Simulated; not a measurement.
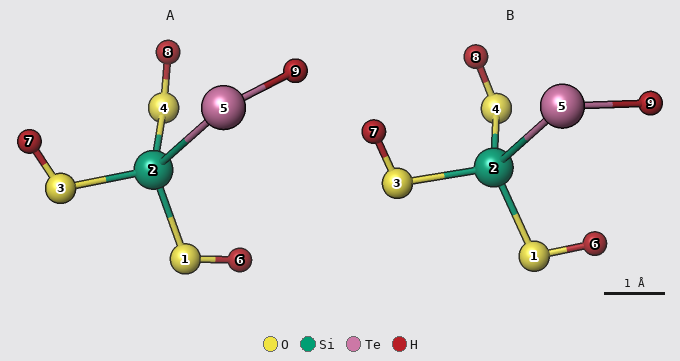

Two geometries of SiH4TeO3 (coarse preliminary run), drawn at one scale. One is the start of a relaxation, the other its converged end. A ball-and-stick model, seen at a tilt.

Level of theory: RKS PBE-D4/def2-SVP. Settings: force threshold 0.03 eV/Å; at most 200 steps.

### Which one is relaxed?

Structure A is the relaxed one. The start comes from a force field. The energy falls by 8.89 kcal/mol in 6 geometry steps. The largest force component goes from 2.8 to 0.022 eV/Å. The largest move after the best rigid fit is that of H9, 0.60 Å. By element the largest moves are H 0.60 Å, O 0.17 Å, Te 0.09 Å, Si 0.04 Å. Some distances before and after: O1–H6 1.056 → 0.972 Å, Si2–Te5 2.470 → 2.539 Å, O1–Si2 1.683 → 1.657 Å, O3–H7 0.997 → 0.972 Å. Bond angles that change, for instance: Si2–O1–H6 104.4° → 114.6°, Si2–O4–H8 105.4° → 113.8°, O3–Si2–O4 107.6° → 116.0°. Among other motions, groups turn about Si2–Te5 by about 20°, Si2–O4 by about 20°.

Run time: the run behind this (9 atoms in its input) took 11 s of wall time on 4 threads (processor not recorded). The program was a development build.
